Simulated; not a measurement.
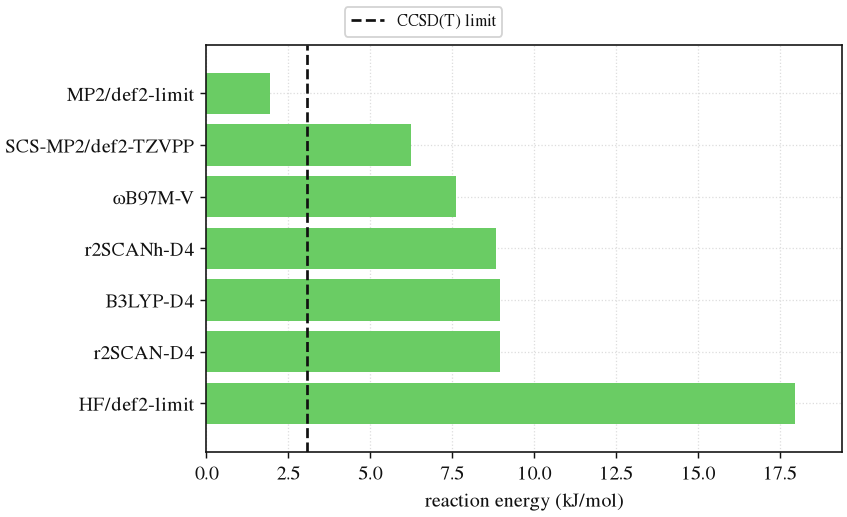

Electronic reaction energy of CH₃Cl₂In (Cl[CH](Cl)[InH2]) + C₄H₉Cl (CCCCCl) → C₄H₁₀ClIn (CCC[CH](Cl)[InH2]) + CH₂Cl₂ (ClCCl) (SMILES in brackets) at several levels (functionals in def2-TZVPP unless a basis is named), isolated molecules at PBE0-D4 triple-zeta geometries, minima by their frequencies, no zero-point or thermal terms. The line is frozen-core CCSD(T) at the basis limit (MP2 extrapolated from triple and quadruple zeta, plus CCSD(T) less MP2 in a smaller set). The distance of SCS-MP2/def2-TZVPP to the limit includes basis error. Core potentials past Kr.

Q: What do zero-point energy and temperature add?

A: Zero-point change 0.0 kJ/mol; at 298.15 K and 1 bar the CCSD(T) limit plus thermal terms gives an enthalpy of reaction of 2.8 and a free energy of 6.3 kJ/mol (harmonic PBE0-D4 modes, ideal gas).

Q: Give the values.

A:
| level | kJ/mol | less CCSD(T) limit |
| --- | --- | --- |
| MP2/def2-limit | 1.9 | −1.1 |
| SCS-MP2/def2-TZVPP | 6.3 | 3.2 |
| ωB97M-V | 7.6 | 4.5 |
| r2SCANh-D4 | 8.8 | 5.7 |
| B3LYP-D4 | 8.9 | 5.9 |
| r2SCAN-D4 | 9.0 | 5.9 |
| HF/def2-limit | 18.0 | 14.9 |
| CCSD(T) limit | 3.1 | 0.0 |

Caveats: outer-core shells are correlated without core-valence functions, which makes the correlated values less sure; spin-orbit coupling is left out, and with In it can shift these values; one conformer of each flexible molecule.
